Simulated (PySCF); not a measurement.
C6H15B2NO

The calculation's input:

```
{"job": {"kind": "nmr", "xc": "PBE0", "basis": "pcSseg-1"}, "charge": 0, "multiplicity": 1}
C      3.273927     1.094089     0.266082
C      3.615077    -0.389362     0.443230
C      2.416567    -1.166897     0.593496
N      1.446031    -1.772381     0.696865
B     -0.106142    -2.054942     0.298598
O     -0.311896    -1.165803    -0.783609
C     -0.652424     0.180772    -0.515089
B     -2.171273     0.483924    -0.152412
C     -3.272092    -0.612344    -0.378834
C     -2.541507     1.918640     0.392444
H      4.187546     1.666496     0.126400
H      2.635787     1.233684    -0.602847
H      2.754965     1.475002     1.142350
H      4.244966    -0.534895     1.325630
H      4.156194    -0.761121    -0.432064
H     -0.659930    -1.827343     1.333503
H     -0.086012    -3.183834    -0.058933
H      0.020569     0.589709     0.259531
H     -0.407585     0.744154    -1.431932
H     -4.237129    -0.388165     0.070436
H     -3.431001    -0.735430    -1.450405
H     -2.936722    -1.585341    -0.026218
H     -2.730582     1.847646     1.463920
H     -3.458726     2.304826    -0.047601
H     -1.759541     2.663063     0.255289
```

Command:

```sh
OMP_NUM_THREADS=1 python probes_run.py task.json out
```

Geometry: GFN2-xTB.

Level of theory: PySCF, PBE0/pcSseg-1, SCF density, gas phase, non-relativistic.

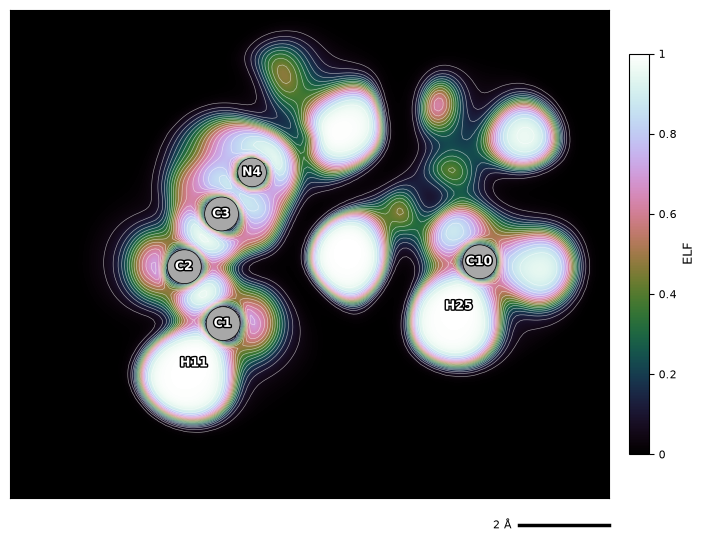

Figure 1. Electron localisation function on the plane of atoms C2, C1 and H11. Grey discs cover the atomic cores.

> What do the fields say about this system?

The section cuts through C, N and H sites.
C–N (1.15 Å): the ELF peaks at about 0.85 between the atoms: a multiple bond.
C–C (1.44 Å): the ELF peaks at about 0.95 between the atoms (a covalent bond).
C–H (1.09 Å): the ELF climbs to about 1 towards the hydrogen, as it does in any bond to H; a covalent bond by its length.

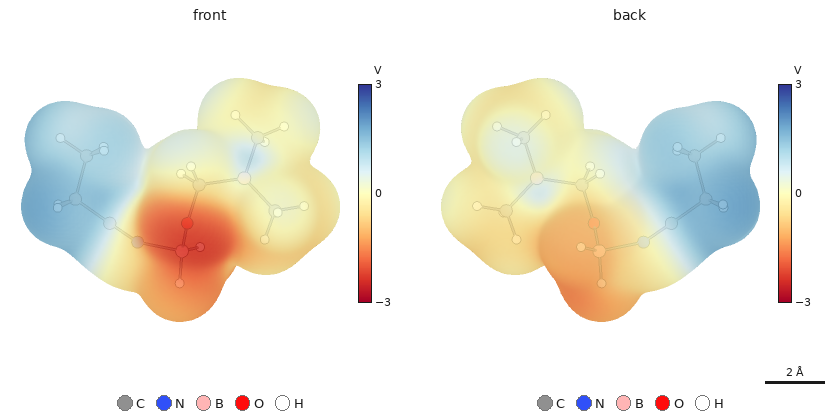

Figure 2. The molecular electrostatic potential painted on the density surface at 0.002 e/bohr³, seen from the front and from behind; red is negative and blue positive.

> Which sites attract a positive test charge, and which a negative one?

A positive charge is drawn to the negative regions and a negative charge to the positive ones. The most negative region (about −2.3 V, or −53 kcal/mol for a unit charge) lies over O6, the most positive (about +1.8 V, or +42 kcal/mol for a unit charge) over H14. O6 is a likely acceptor of a hydrogen bond.

> How polar is the molecule by this calculation?

Its dipole moment is 7.14 D.

Run time: the PBE0/pcSseg-1 NMR shielding run behind this (25 atoms in its input) needed 65 s (wall time) on one thread of Arm Neoverse V2, with a peak memory of 1.1 GiB. The host was shared with other jobs, which can slow a run.
